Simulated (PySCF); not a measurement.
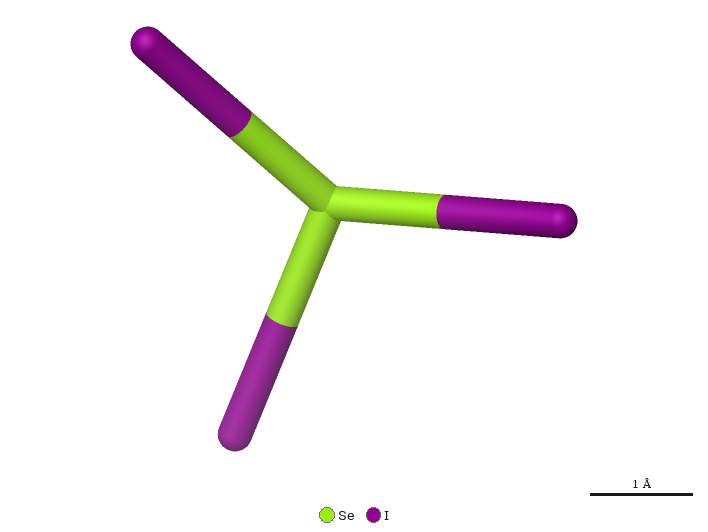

A stick model of a molecule.

The species is neutral and a spin doublet. Computed geometry: PBE0/def2-SVP with core potentials optimisation.

> Which formula does it have?

SeI3, 4 atoms: 1 selenium and 3 iodine.

> How many atoms are distinct by symmetry?

2: 1 Se, 3 I.

> Count the bonded pairs by element.

3 I–Se. Sticks follow a distance rule.

> What is the point group of this geometry?

C3v.

More results for the same structure follow; atom numbers are the same in all pictures, views and colours differ.

Electronic properties

Properties computed with UKS-based PBE0, Se def2-SVP, I def2-SVP with ECP28; scalar-relativistic core potentials; density fitting (PySCF 2.14.0).

What does the calculation give?

- dipole moment: 0.21 D
- HOMO energy (Kohn–Sham orbital): −6.76 eV
- ⟨S²⟩ of the determinant: 0.762
- mean static polarisability: 137.0 bohr³
- harmonic zero-point energy: 4.0 kJ/mol

The run warned: a mode under 25 cm-1 is near the numerical noise.

Charges

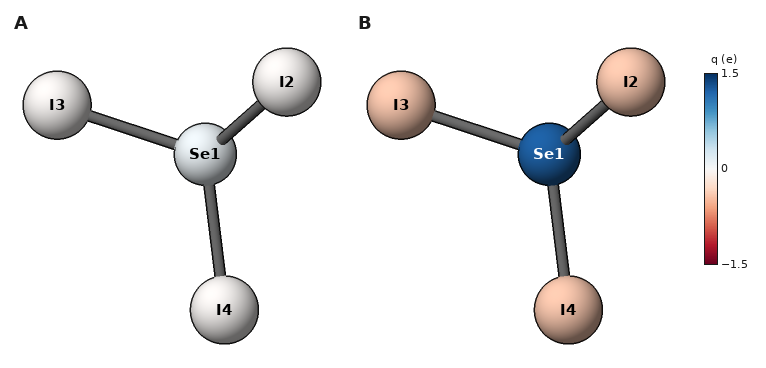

Atomic charges of one calculation by 2 schemes, on one colour scale. Computed with PBE0/def2-SVP, core potentials on I (PySCF 2.14.0). The run warned: a mode under 25 cm-1 is near the numerical noise.

> The schemes are Mulliken, atomic polar tensor. Which panel shows which?

A Mulliken, B atomic polar tensor.

List the charges (e), one line for each set of equivalent atoms.

| atom | Mulliken | atomic polar tensor |
| --- | --- | --- |
| Se1 | 0.10 | 1.23 |
| I2, I3, I4 | −0.03 | −0.41 |

Spin distribution

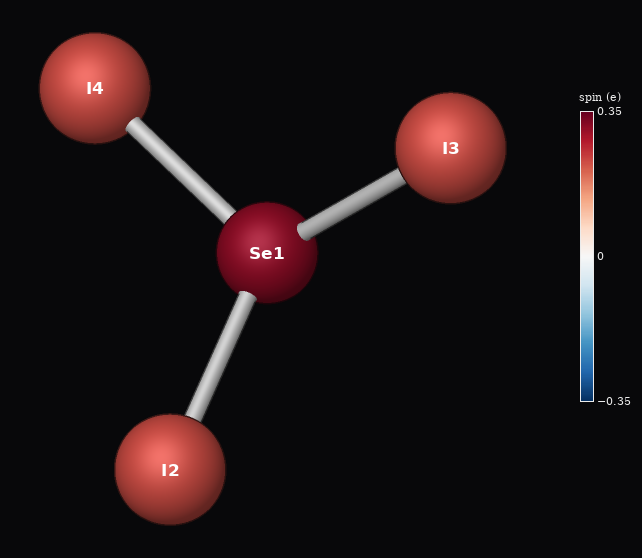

Atoms are coloured by their Mulliken spin populations. Level of theory: UKS-based PBE0, Se def2-SVP, I def2-SVP with ECP28; scalar-relativistic core potentials; density fitting (PySCF 2.14.0).

List the Mulliken spin populations.

```csv
atom,value (e)
Se1,0.31
I2,0.23
I3,0.23
I4,0.23
```

The run warned: a mode under 25 cm-1 is near the numerical noise.

Mulliken values depend strongly on the basis set. Its softest mode lies under 30 cm⁻¹, so another, bent or twisted shape can't be ruled out.

Timing: the PySCF run behind this (4 atoms in its input) took 63 s of wall time on 4 threads (processor not recorded).
